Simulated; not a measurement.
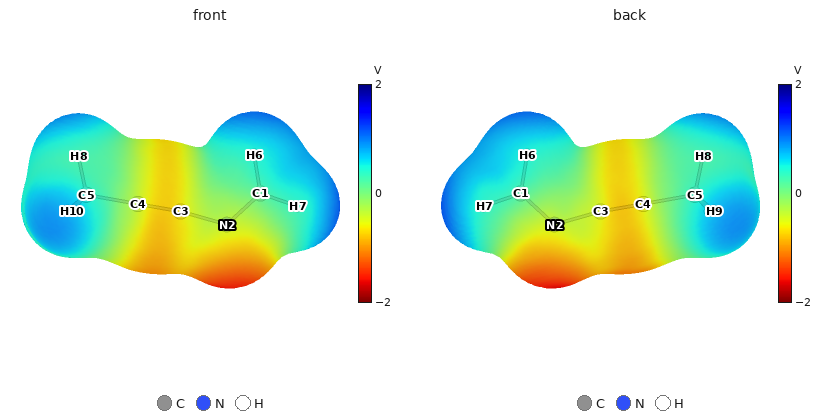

C₄H₅N (SMILES C=NC#CC). The molecular electrostatic potential painted on the density surface at 0.002 e/bohr³, seen from the front and from behind; the colour scale runs from red (negative) to blue (positive).

Geometry: PBE0-D4/def2-TZVP.

Method: RKS PBE0-D4/def2-TZVPP.

```yaml
atoms:
  - { symbol: C, position_ang: [-1.4705, 0.4397, -2.1171] }
  - { symbol: N, position_ang: [-0.9023, -0.5304, -1.5269] }
  - { symbol: C, position_ang: [-0.1986, -0.3507, -0.4096] }
  - { symbol: C, position_ang: [0.4599, -0.3098, 0.6005] }
  - { symbol: C, position_ang: [1.2502, -0.2553, 1.8133] }
  - { symbol: H, position_ang: [-1.4238, 1.4712, -1.7577] }
  - { symbol: H, position_ang: [-2.0313, 0.2332, -3.0252] }
  - { symbol: H, position_ang: [1.3131, 0.7591, 2.2149] }
  - { symbol: H, position_ang: [0.8184, -0.8991, 2.5846] }
  - { symbol: H, position_ang: [2.2679, -0.6092, 1.6263] }
```

> Describe the electrostatic potential map.

The most negative region (about −1.6 V) lies over N2, the most positive (about +1.1 V) over H7. N2 is a likely acceptor of a hydrogen bond.

The PBE0-D4/def2-TZVPP single point behind this (10 atoms in its input) took 7.5 s of wall time on 2 threads of Intel Xeon at 2.5 GHz. The command was `dft run in.yaml --threads 2 --pin off --events-out ev --progress --plain --max-ram 4352MiB`. The host was shared with other jobs. The program was a development build.
